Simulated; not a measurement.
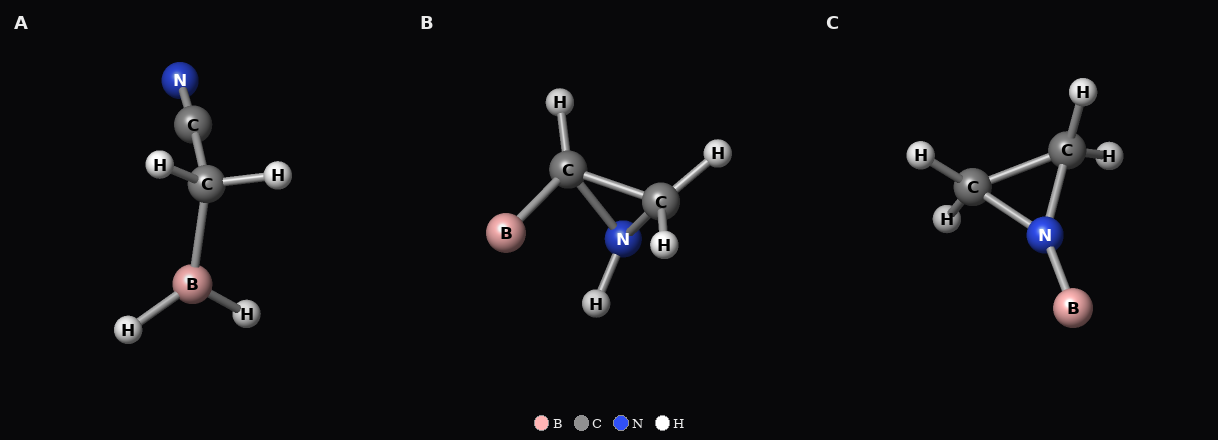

3 stationary structures of one formula. Geometries: PBE-D4/def2-SVP. Electronic energies: PBE-D4/def2-SVP, without zero-point energy. No frequency run is at hand to confirm each as a minimum. Each is one conformer, not always the lowest.

Question: Which structure is the most stable?

Answer: A is lowest; C lies 41.8 kcal/mol above it (C2v), B lies 75.7 kcal/mol above it (C1).

Timing: 3 timed runs behind this (inputs of 8 atoms) needed 8 to 21 s of wall time each, on 2 threads of Arm Neoverse V1. The hosts were shared, and the program was a development build.
